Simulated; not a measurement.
**Ca₃H₂: single-point calculation**

- system: Ca₃H₂ (5 atoms in the cell)
- method: DFT PBE, scalar-relativistic, plane waves, PAW, no spin polarisation

The structure was made by swapping elements on the sites of another compound; it need not be a known phase. It belongs to a series of runs on one base structure; here: Ni3S2 type (R32, No. 155). Figures and captions count atoms from 1; the log counts them from 0 in places.

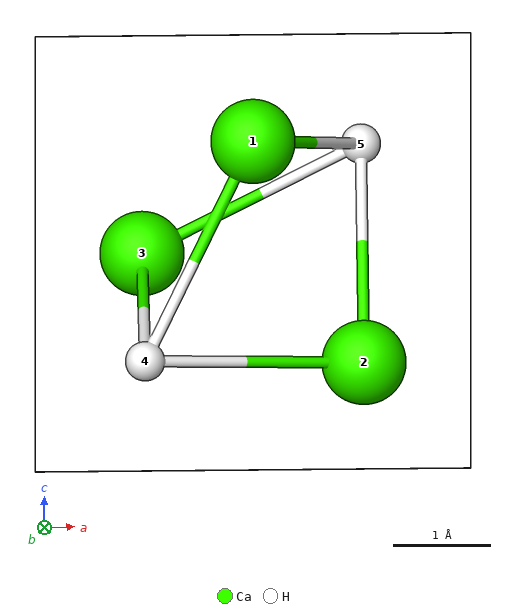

The structure as given in the input (ball-and-stick view of the cell of the calculation, along the b axis; atoms are numbered from 1 in the order of the input).

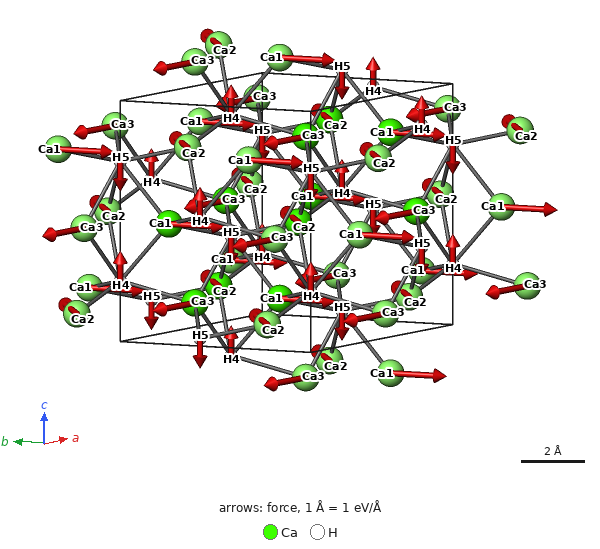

Forces on the atoms as red arrows (ball-and-stick view of the cell 3 times as large as that of the calculation, set on its symmetry axes, seen at an oblique angle; neighbours outside the cell are drawn fainter; atoms are numbered from 1 in the order of the input). The largest act on all 3 Ca atoms (1.88 eV/Å); H4, H5 (0.99 eV/Å). The geometry is not a stationary point of this energy.

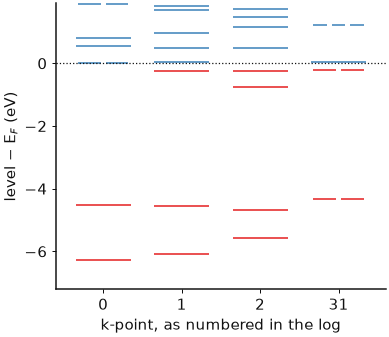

Kohn–Sham levels near the Fermi level (dotted) at the few k-points that the log prints; levels within 0.02 eV of each other stand side by side. The system is metallic on the full mesh.

The input and output of the run follow.

### Input
```yaml
crystal:
  lattice:
    - [3.1661324773, 1.8279674381, 2.6218385803]
    - [-3.1661324773, 1.8279674381, 2.6218385803]
    - [0.0, -3.6559348761, 2.6218385803]
  atoms:
    - { symbol: Ca, position: [0.5, 0.2449, 0.7551] }
    - { symbol: Ca, position: [0.7551, 0.5, 0.2449] }
    - { symbol: Ca, position: [0.2449, 0.7551, 0.5] }
    - { symbol: H, position: [0.2521, 0.2521, 0.2521] }
    - { symbol: H, position: [0.7479, 0.7479, 0.7479] }
basis:
  ecutwfc: 420
kpoints:
  mp_grid: { grid: [6, 6, 6] }
hamiltonian:
  xc: pbe
scf:
  occupations: { method: gaussian, width: 0.1 }
  lower_state_search: "off"
output:
  forces: true
  stress: true
  eigenvalues: true
```

Command:
```bash
dft run input.yaml --threads 1 --pin off --max-ram 2560MiB --backend cpu --events-out ev --progress --plain --runs-dir out
```

### The program's output
```
Engine: dft, aarch64-unknown-linux-gnu
Pseudopotentials: kind: paw
Pseudopotential: Ca, paw, valence charge 10, recommended cutoff 420 eV (normal), Ca.paw
Pseudopotential: H, paw, valence charge 1, recommended cutoff 420 eV (normal), H.paw
Functional definition: PBE
  parameter kappa = 0.804
  parameter beta = 0.06672455060314922
  exchange = pbe_x(kappa = kappa, mu = beta*pi^2/3)
  correlation = pbe_c(beta = beta)
Crystal: 5 atoms, lattice volume = 91.045 Å³
Basis set: ecut = 420 eV, 1791 PW (Γ), exchange–correlation on 64×64×64 points (8 copies of the dense FFT grid, shifted against one another)
Bands: 21, of which v1, the nominal top of the filled ones, is band 16 counted from 1 (15 counted from 0)
Symmetry: 6 space group operations
Space group: R32 (ITA 155), of the structure as read, at distance tolerance 4.5e-5 Å
k-points: 32 of 216 (time reversal used)
Non-local potential: Ca, projectors of the file, l = 0: 3, l = 1: 2, l = 2: 2
Non-local potential: H, projectors of the file, l = 0: 2, l = 1: 1
PAW form: soft (Blöchl's): semilocal exchange-correlation on the pseudo side does not see the compensation charge
PAW one-centre angular grid: Ca, 110 points (default); XC on 64 Gauss nodes
PAW one-centre angular grid: H, 110 points (default); XC on 64 Gauss nodes
Initial density: superposition of atomic densities (neutral atoms: chi_scale 0, normalization atom), corrected by the library's trained network
Initial wavefunctions: pseudopotential atomic-orbital guess
Functional: x = pbe(κ = 0.804, μ = 0.2195149727645171), c = pbe(β = 0.06672455060314922)
SCF iter   1: F=—  HF=-5479.508718 eV  |F-HF|=—  |Δ(HF+E_count)|=         —  Δρ=4.59e-3  dr2=3.41e-2  ethr=1.77e-3  ⟨swp⟩=7.2  Hψ=3701  notcnv=0
preconditioner: auto → Kerker (q_TF=auto, 2.292 Å⁻¹)  [metal: Δε(μ)=0.029 eV  Ē_g=4.039 eV  σ=0.100 eV  W_gap=0.16  n_scr=18 (ndim 8)  ℏωp=11.0 eV  f_vac=0.000  D(μ)=1.39/eV (n_scr^D=6)]
SCF iter   2: F=—  HF=-5479.504223 eV  |F-HF|=—  |Δ(HF+E_count)|=   4.49e-3  Δρ=2.74e-3  dr2=1.22e-2  ethr=1.06e-4  ⟨swp⟩=1.0  Hψ=928  notcnv=0
SCF iter   3: F=—  HF=-5479.501866 eV  |F-HF|=—  |Δ(HF+E_count)|=   2.36e-3  Δρ=6.33e-4  dr2=7.52e-4  ethr=3.81e-5  ⟨swp⟩=2.4  Hψ=883  notcnv=0
SCF iter   4: F=—  HF=-5479.501768 eV  |F-HF|=—  |Δ(HF+E_count)|=   9.72e-5  Δρ=1.80e-4  dr2=3.31e-5  ethr=2.35e-6  ⟨swp⟩=2.1  Hψ=793  notcnv=0
SCF iter   5: F=—  HF=-5479.501780 eV  |F-HF|=—  |Δ(HF+E_count)|=   1.15e-5  Δρ=4.18e-5  dr2=1.64e-6  ethr=1.03e-7  ⟨swp⟩=2.5  Hψ=1075  notcnv=0
SCF iter   6: F=-5479.501780 eV  HF=-5479.501780 eV  |F-HF|=5.21e-10  |Δ(HF+E_count)|=   5.64e-7  Δρ=7.07e-6  dr2=4.70e-8  ethr=3.13e-10  ⟨swp⟩=5.1  Hψ=3213  notcnv=0
SCF 1 converged in 6 iterations: F = -5479.501780 eV  dr2 = 4.70e-8
  greatest PAW one-centre occupation: 0.995 electrons in one spin orbital (limit 2), on the Ca atom at site 2 (counted from 0), in its partial waves of l = 0
SCF converged after 6 iterations
Free energy (F): -5479.501780 eV
Harris-Foulkes:  -5479.501780 eV  (|F-HF|=5.21e-10)
Internal energy: -5479.494125 eV  (E = F + TS)
E sigma→0 (E₀):  -5479.497953 eV
Entropy (-TS):   -0.007656 eV (-1.531 meV/atom)
Fermi energy:    7.739004 eV
--- Per-component energies (eV) ---
  E_band       = -433.781588
  E_kinetic    = 870.876453
  E_local      = -2384.930851  (includes V_loc(G=0)·N_el)
  E_nonlocal   = 195.628046
  E_hartree    = 809.999639
  E_xc         = -431.922491
  E_vxc        = -539.973855  (∫ρ·V_xc dr)
  E_paw        = -2576.563628  (= ΣΔE_a)
  E_vpaw       = -195.378300  (= ΣTr[D̂ρ^β])
  E_aug_tail   = -0.002180  (compensation charges beyond the density's cutoff)
  E_ewald      = -1962.579112
  E_smearing   = -0.007656  (= −TS)
  E_closure    = 0.000000  (closes the sum)
  Σ components = -5479.501780   (vs F -5479.501780, Δ=0.00e0)
--- Forces (eV/Å), atoms counted from 1 ---
  atom   1  Ca     0.93973169    -1.62766304     0.00000000
  atom   2  Ca     0.93973169     1.62766304    -0.00000000
  atom   3  Ca    -1.87946339     0.00000000    -0.00000000
  atom   4  H      0.00000000     0.00000000     0.99211175
  atom   5  H      0.00000000    -0.00000000    -0.99211175
  max |Σ_I F_I| component: 6.63e-16 eV/Å
--- Stress (GPa, compression-positive) ---
        1.740934       0.000000       0.000000
        0.000000       1.740934       0.000000
        0.000000       0.000000      11.730333
  P = ⅓ Tr σ = 5.0707 GPa (50.707 kbar)
--- Band table (eV; the first three rows and the last of 32) ---
  k-point 0: bands = ["-34.1621", "-33.7976", "-33.7976", "-15.6433", "-15.5347", "-15.5347", "-15.0302", "-15.0302", "-14.6685", "-14.6320", "-14.6320", "-14.4495", "1.4667", "3.2273", "7.7656", "7.7656", "8.2793", "8.5604", "9.6323", "9.6323", "10.0179"]
  k-point 1: bands = ["-34.1475", "-33.8430", "-33.7671", "-15.6924", "-15.6367", "-15.3627", "-15.0743", "-15.0006", "-14.6762", "-14.6374", "-14.6102", "-14.4737", "1.6616", "3.1971", "7.4930", "7.7697", "8.2366", "8.6974", "9.4312", "9.5570", "9.9027"]
  k-point 2: bands = ["-34.1117", "-33.8958", "-33.7503", "-15.7789", "-15.6581", "-15.2143", "-15.0983", "-14.9876", "-14.7223", "-14.6167", "-14.5780", "-14.5282", "2.1612", "3.0686", "6.9822", "7.4979", "8.2293", "8.9052", "9.2045", "9.4652", "9.7407"]
  k-point 31: bands = ["-33.9239", "-33.9239", "-33.9105", "-15.9529", "-15.6437", "-15.2099", "-15.2099", "-14.7911", "-14.7911", "-14.6683", "-14.4874", "-14.4874", "3.4105", "3.4286", "7.5259", "7.5259", "7.7691", "8.9530", "8.9687", "8.9687", "9.7023"]
```

### Results in brief

```json
{"quantity": "outcome", "value": "converged"}
{"quantity": "space group (tolerance 0.01 Å)", "value": "R32 (155)"}
{"quantity": "electrons treated", "value": "32"}
{"quantity": "free energy", "value": "−5479.5018 eV"}
{"quantity": "Fermi energy", "value": "7.739 eV"}
{"quantity": "gap on the k-point mesh", "value": "none (metallic)"}
{"quantity": "pressure", "value": "5.07 GPa"}
{"quantity": "largest force (length of the vector)", "value": "1.879 eV/Å"}
{"quantity": "hardware", "value": "1 thread of Arm Neoverse V1, 24 GiB of memory available, shared host"}
{"quantity": "wall time", "value": "5 s"}
{"quantity": "peak memory", "value": "0.34 GiB"}
```
